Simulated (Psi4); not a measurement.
Excited-state calculation of PH3O

System: PH3O, SMILES O=[PH3].
Method: TDDFT (PBE0)/6-311+G**, RKS (Psi4 1.11).

The geometry comes from this level: GFN2-xTB.

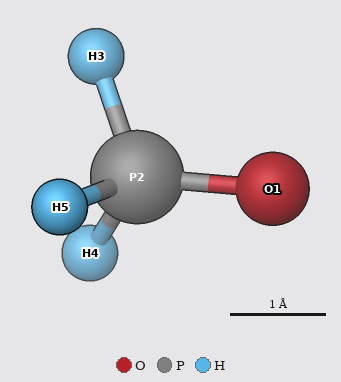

**Figure 1.** The input geometry (ball-and-stick view, seen at a tilt; atoms are numbered from 1 in the order of the input).

### The input (h3op.in)
```python
memory 1.6 GB

molecule system {
  0 1
  O     -2.61152592    -0.62034039     1.00712954
  P     -0.11056788    -0.02768449     0.04257553
  H      1.52512237     1.06743070     1.77520872
  H      1.25413564    -2.07552400    -0.85961752
  H     -0.05716422     1.65611818    -1.96529627
  units bohr
  symmetry c1
}

set basis 6-311+G**
set puream true
set scf_type pk
set dft_radial_points 99
set dft_spherical_points 590
set save_jk true

from psi4.driver.procrouting.response.scf_response import tdscf_excitations
e_tot, wfn = energy("pbe0", return_wfn=True)
states = tdscf_excitations(wfn, states=2, tda=False)
```

Launch command:
```bash
psi4 -n 1 h3op.in h3op.out
```

### Log
```
Psi4 1.11 release

   => Loading Basis Set <=

    Name: 6-311+G**
    Role: ORBITAL
    Keyword: BASIS

         ---------------------------------------------------------
                                   SCF
                              RKS Reference
                        1 Threads,   1525 MiB Core
         ---------------------------------------------------------

  ==> Geometry <==

    Molecular point group: c1
    Full point group: C1

    Geometry (in Bohr), charge = 0, multiplicity = 1:

       Center              X                  Y                   Z               Mass
    ------------   -----------------  -----------------  -----------------  -----------------
         O           -1.762343766417    -0.417774820515     0.679683016319    15.994914619570
         P            0.738614273583     0.174881079485    -0.284870993681    30.973761998420
         H            2.374304523583     1.269996269485     1.447762196319     1.007825032230
         H            2.103317793583    -1.872958430515    -1.187064043681     1.007825032230
         H            0.792017933583     1.858683749485    -2.292742793681     1.007825032230

  Running in c1 symmetry.

  Rotational constants: A =      3.54125  B =      0.60231  C =      0.60213 [cm^-1]
  Rotational constants: A = 106164.02454  B =  18056.87787  C =  18051.37449 [MHz]
  Nuclear repulsion =   66.903001442541282

  Charge       = 0
  Multiplicity = 1
  Electrons    = 26
  Nalpha       = 13
  Nbeta        = 13

  ==> Algorithm <==

  SCF Algorithm Type is PK.
  DIIS enabled.
  MOM disabled.
  Fractional occupation disabled.
  Guess Type is SAD.
  Energy threshold   = 1.00e-06
  Density threshold  = 1.00e-06
  Integral threshold = 1.00e-12

  ==> Primary Basis <==

  Basis Set: 6-311+G**
    Blend: 6-311+G**
    Number of shells: 36
    Number of basis functions: 70
    Number of Cartesian functions: 72
    Spherical Harmonics?: true
    Max angular momentum: 2

  ==> DFT Potential <==

   => LibXC <=

    Version 7.1.2

   => Composite Functional: PBE0 <=

    PBE0 Hyb-GGA Exchange-Correlation Functional

    Deriv               =              1
    GGA                 =           TRUE
    Meta                =          FALSE

    Exchange Hybrid     =           TRUE
    MP2 Hybrid          =          FALSE

   => Exchange Functionals <=

    0.7500   Perdew, Burke & Ernzerhof

   => Exact (HF) Exchange <=

    0.2500               HF

   => Correlation Functionals <=

    1.0000   Perdew, Burke & Ernzerhof

   => LibXC Density Thresholds  <==

    XC_HYB_GGA_XC_PBEH:  1.00E-15

   => Molecular Quadrature <=

    Radial Scheme          =       TREUTLER
    Pruning Scheme         =           NONE
    Nuclear Scheme         =       TREUTLER

    Blocking Scheme        =         OCTREE
    BS radius alpha        =              1
    Pruning alpha          =              1
    Radial Points          =             99
    Spherical Points       =            590
    Total Points           =         282858
    Total Blocks           =           2090
    Max Points             =            256
    Max Functions          =             70
    Weights Tolerance      =       1.00E-15

  ==> Integral Setup <==

  Using in-core PK algorithm.
   Calculation information:
      Number of atoms:                   5
      Number of AO shells:              36
      Number of primitives:             62
      Number of atomic orbitals:        72
      Number of basis functions:        70

      Integral cutoff                 1.00e-12
      Number of threads:                 1

  Performing in-core PK
  Using 6177710 doubles for integral storage.
  We computed 218797 shell quartets total.
  Whereas there are 222111 unique shell quartets.

  ==> DiskJK: Disk-Based J/K Matrices <==

    J tasked:                  Yes
    K tasked:                  Yes
    wK tasked:                  No
    Memory [MiB]:              656
    Schwarz Cutoff:          1E-12

  Cached 100.0% of DFT collocation blocks in 0.477 [GiB].

  Minimum eigenvalue in the overlap matrix is 3.6206664728E-03.
  Reciprocal condition number of the overlap matrix is 5.7807319603E-04.
    Using symmetric orthogonalization.

  ==> Pre-Iterations <==

  SCF Guess: Superposition of Atomic Densities via on-the-fly atomic UHF (no occupation information).

   -------------------------
    Irrep   Nso     Nmo
   -------------------------
     A         70      70
   -------------------------
    Total      70      70
   -------------------------

  ==> Iterations <==

                        Total Energy        Delta E     RMS |[F,P]|

   @RKS iter SAD:  -418.02595056578292   -4.18026e+02   0.00000e+00
   @RKS iter   1:  -417.95287134412035    7.30792e-02   1.13465e-02 ADIIS/DIIS
   @RKS iter   2:  -416.78422440130930    1.16865e+00   2.50028e-02 ADIIS/DIIS
   @RKS iter   3:  -418.17185577460521   -1.38763e+00   1.83985e-03 ADIIS/DIIS
   @RKS iter   4:  -418.17544153177914   -3.58576e-03   6.82413e-04 ADIIS/DIIS
   @RKS iter   5:  -418.17618445931532   -7.42928e-04   1.36518e-04 ADIIS/DIIS
   @RKS iter   6:  -418.17622741921588   -4.29599e-05   2.10655e-05 DIIS
   @RKS iter   7:  -418.17622828348050   -8.64265e-07   1.72686e-06 DIIS
   @RKS iter   8:  -418.17622828933412   -5.85362e-09   2.17430e-07 DIIS
  Energy and wave function converged.

  ==> Post-Iterations <==

   Electrons on quadrature grid:
      Ntotal   =   26.0000000362 ; deviation = 3.625e-08

    Orbital Energies [Eh]
    ---------------------

    Doubly Occupied:

       1A    -77.276692     2A    -19.157799     3A     -6.678899
       4A     -4.814213     5A     -4.814200     6A     -4.814196
       7A     -1.017468     8A     -0.676669     9A     -0.474027
      10A     -0.473674    11A     -0.405360    12A     -0.306266
      13A     -0.306194

    Virtual:

      14A     -0.009377    15A     -0.004747    16A      0.039460
      17A      0.039506    18A      0.060210    19A      0.060730
      20A      0.092547    21A      0.124668    22A      0.215322
      23A      0.215326    24A      0.243333    25A      0.260465
      26A      0.265739    27A      0.265813    28A      0.352195
      29A      0.352637    30A      0.375742    31A      0.452878
      32A      0.597795    33A      0.598152    34A      0.700456
      35A      0.896284    36A      0.896580    37A      1.036453
      38A      1.108974    39A      1.109004    40A      1.141314
      41A      1.248056    42A      1.325878    43A      1.325971
      44A      1.418916    45A      1.522069    46A      1.522181
      47A      1.549481    48A      1.674997    49A      1.675397
      50A      1.830156    51A      1.985738    52A      2.181483
      53A      2.182433    54A      2.546956    55A      2.547192
      56A      2.743408    57A      2.891465    58A      2.891540
      59A      3.051650    60A      3.051813    61A      3.598325
      62A      5.056051    63A      5.056179    64A      5.250018
      65A      7.188642    66A     13.933223    67A     13.933633
      68A     14.141776    69A     49.997381    70A    163.535672

    Final Occupation by Irrep:
              A
    DOCC [    13 ]
    NA   [    13 ]
    NB   [    13 ]

  @RKS Final Energy:  -418.17622828933412

   => Energetics <=

    Nuclear Repulsion Energy =             66.9030014425412816
    One-Electron Energy =                -710.1118496145664949
    Two-Electron Energy =                 249.8730166545833811
    DFT Exchange-Correlation Energy =     -24.8403967718922836
    Empirical Dispersion Energy =           0.0000000000000000
    VV10 Nonlocal Energy =                  0.0000000000000000
    Total Energy =                       -418.1762282893341762

Computation Completed

Properties will be evaluated at   0.000000,   0.000000,   0.000000 [a0]

Properties computed using the SCF density matrix

 Multipole Moments:

 ------------------------------------------------------------------------------------
     Multipole            Electronic (a.u.)      Nuclear  (a.u.)        Total (a.u.)
 ------------------------------------------------------------------------------------

 L = 1.  Multiply by 2.5417464519 to convert [e a0] to [Debye]
 Dipole X            :         -0.7869265            2.2501042            1.4631777
 Dipole Y            :         -0.1911092            0.5367392            0.3456300
 Dipole Z            :          0.3031813           -0.8676454           -0.5644641
 Magnitude           :                                                    1.6059168

 ------------------------------------------------------------------------------------

	total time  =          6 seconds =       0.10 minutes

******************************************************************************************
**********                               WARNING                                **********
**********       The names of excited state variables changed between 1.5       **********
**********     and 1.6. For a quick solution, remove the symmetry specifier     **********
**********   from the variable name. For full details, see 'Notes on Psivars'   **********
**********                        in the documentation.                         **********
******************************************************************************************

         ---------------------------------------------------------
                         TDSCF excitation energies
         ---------------------------------------------------------

  ==> Options <==

     Residual threshold  : 1.0000e-04
     Initial guess       : denominators
     Reference           : RHF
     Solver type         : RPA (Hamiltonian)

  ==> Requested Excitations <==

      2 singlet states with A symmetry

  ==> Seeking the lowest 2 singlet states with A symmetry

                        Generalized Hamiltonian Solver

  ==> Options <==

    Max number of iterations        = 60
    Eigenvector tolerance           = 1.0000e-04
    Max number of expansion vectors = 400

  => Iterations <=
                              Max[D[value]]     Max[|R|]   # vectors
  HamiltonianSolver iter   1:   2.41868e-01  8.74017e-02      8
  HamiltonianSolver iter   2:   2.83945e-03  2.84929e-02     12
  HamiltonianSolver iter   3:   9.87350e-05  1.00411e-02     16
  HamiltonianSolver iter   4:   9.42580e-06  4.10573e-03     20
  HamiltonianSolver iter   5:   1.51806e-06  1.30364e-03     24
  HamiltonianSolver iter   6:   1.10956e-07  4.88894e-04     28
  HamiltonianSolver iter   7:   1.02095e-08  1.54689e-04     32
  HamiltonianSolver iter   8:   1.11864e-09  9.20314e-05     34      Converged

******************************************************************************************
**********                               WARNING                                **********
**********  Length-gauge rotatory strengths are **NOT** gauge-origin invariant  **********
******************************************************************************************

                                    Excitation Energy         Total Energy        Oscillator Strength             Rotatory Strength
     #   Sym: GS->ES (Trans)        au              eV              au          au (length)    au (velocity)    au (length)    au (velocity)
    ---- -------------------- --------------- --------------- --------------- --------------- --------------- --------------- ---------------
     1        A->A (1 A)       0.23885         6.49942        -417.93738       0.0121          0.0163         -0.0001         -0.0001
     2        A->A (1 A)       0.23892         6.50135        -417.93731       0.0121          0.0163          0.0001          0.0001

Contributing excitations and de-excitations
Only contributions with abs(coeff) > 1.00e-01 will be printed:

Excited State    1 (1 A):   0.23885 au   190.76 nm f = 0.0121
  Sums of squares: Xssq =  1.000375e+00; Yssq =  3.750436e-04; Xssq - Yssq =  1.000000e+00
     13a  ->  14a     0.468026 (21.905%)
     13a  ->  15a     0.874617 (76.496%)

Excited State    2 (1 A):   0.23892 au   190.71 nm f = 0.0121
  Sums of squares: Xssq =  1.000375e+00; Yssq =  3.748831e-04; Xssq - Yssq =  1.000000e+00
     12a  ->  14a    -0.467653 (21.870%)
     12a  ->  15a    -0.874824 (76.532%)

******************************************************************************************
**********                               WARNING                                **********
**********       The names of excited state variables changed between 1.5       **********
**********     and 1.6. For a quick solution, remove the symmetry specifier     **********
**********   from the variable name. For full details, see 'Notes on Psivars'   **********
**********                        in the documentation.                         **********
******************************************************************************************

    Psi4 run time: 0:00:21.17
```

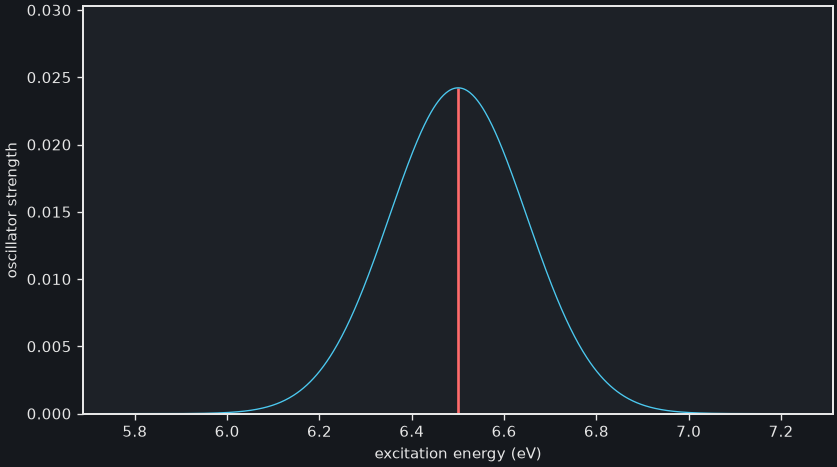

**Figure 2.** Computed excitations as sticks (degenerate states added up, dark ones marked on the axis), with a Gaussian envelope of 0.35 eV full width at half maximum, scaled to the tallest. Of the 2 states the lowest lies at 6.50 eV (f = 0.012); the strongest line is at 6.50 eV, or 191 nm (f = 0.024, summed over 2 states that lie within 0.004 eV).

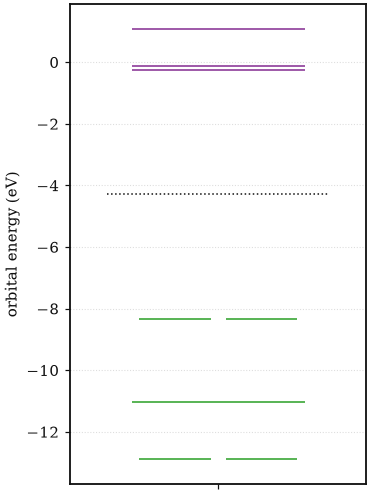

**Figure 3.** Orbital energies near the frontier; the dotted line parts filled from empty levels, and levels within 0.02 eV of each other stand side by side. Highest filled −8.33 eV, lowest empty −0.26 eV, 8.07 eV apart.

### Key numbers

```json
{"quantity": "outcome", "value": "converged"}
{"quantity": "total energy", "value": "−418.176228 hartree"}
{"quantity": "basis functions", "value": "70"}
{"quantity": "HOMO", "value": "−8.33 eV"}
{"quantity": "LUMO", "value": "−0.26 eV"}
{"quantity": "dipole moment", "value": "4.08 D"}
{"quantity": "lowest excitation", "value": "6.50 eV"}
{"quantity": "hardware", "value": "1 thread of Intel Xeon (Sapphire Rapids), 16 GiB of memory available, shared host"}
{"quantity": "wall time", "value": "23 s"}
{"quantity": "peak memory", "value": "0.76 GiB"}
```
